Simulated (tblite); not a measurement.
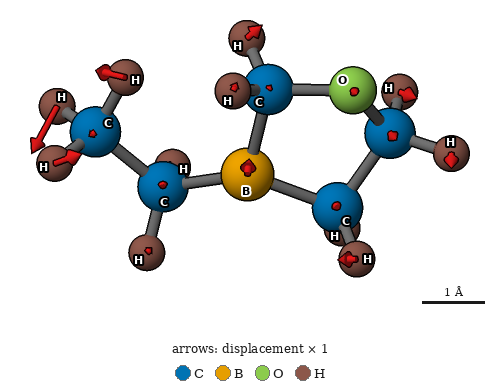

A relaxation of C₅H₁₁BO. The starting structure is drawn; red arrows show the displacements, at their true length. The two geometries are superimposed by the best rigid fit.

A ball-and-stick model, seen at a tilt.

Method: tblite, GFN2-xTB geometry optimisation, gas phase. 

**What did the optimiser do to the structure, and how much energy did it gain?**

The energy falls by 57.1 kJ/mol in 92 geometry steps. The atom that moves furthest after the best rigid fit is an H atom (0.95 Å). Largest moves by element: H 0.95 Å, B 0.36 Å, C 0.22 Å, O 0.15 Å. Near-neighbour distances that change, for instance: C–O 1.386 → 1.431 Å, C–C 1.504 → 1.539 Å, C–H 1.128 → 1.095 Å, C–O 1.384 → 1.413 Å. Among the angles between lasting bonds that change: B–C–H 106.0° → 116.3°, C–B–C 121.0° → 128.0°, O–C–H 112.6° → 106.9°. Among other motions, torsion angles change about C–C by about 35°. Cost: 0.89 s on 1 thread of Arm Neoverse N1 (shared host).
